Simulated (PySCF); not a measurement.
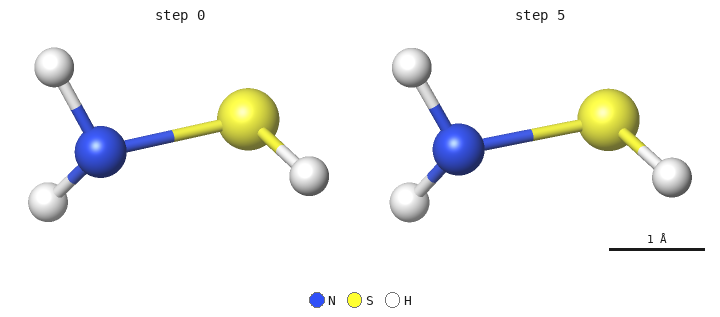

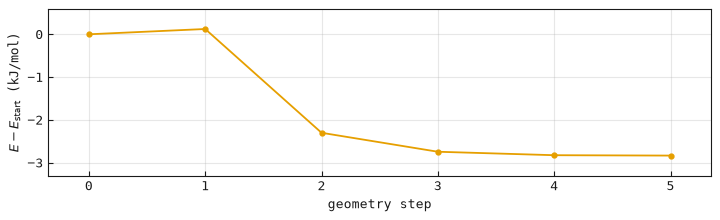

First and last geometry of a relaxation of NH3S, with the history of the run. The picture is a ball-and-stick view, seen at a tilt.

The start comes from GFN2-xTB. Its atoms were then displaced at random by about 0.01 Å.

These are results of PySCF 2.14.0, density-fitted response routines, PBE0-D3(BJ)/def2-TZVP geometry optimisation, gas phase, not measurements. 

What do the curves and the structures tell?

It converged. The largest move after the best rigid fit is that of the N atom, 0.034 Å. By element the largest moves are N 0.034 Å, H 0.033 Å, S 0.007 Å. Near-neighbour distances that change, for instance: H–N 1.032 → 1.010 Å, N–S 1.690 → 1.704 Å, H–S 1.333 → 1.347 Å. Among the angles between lasting bonds that change: S–N–H 108.7° → 110.9°, H–N–H 107.8° → 110.1°, N–S–H 95.5° → 97.6°. The energy falls by 2.83 kJ/mol in 5 geometry steps.

```
step  E − E(0), kJ/mol
   0              0.00
   1              0.12
   2             -2.30
   3             -2.74
   4             -2.82
   5             -2.83
```

Time and hardware: the PBE0-D3(BJ)/def2-TZVP geometry optimisation behind this (5 atoms in its input) took 7.9 s of wall time on one thread of Intel Xeon 6975P-C, with a peak memory of 0.36 GiB. The host was shared with other jobs.
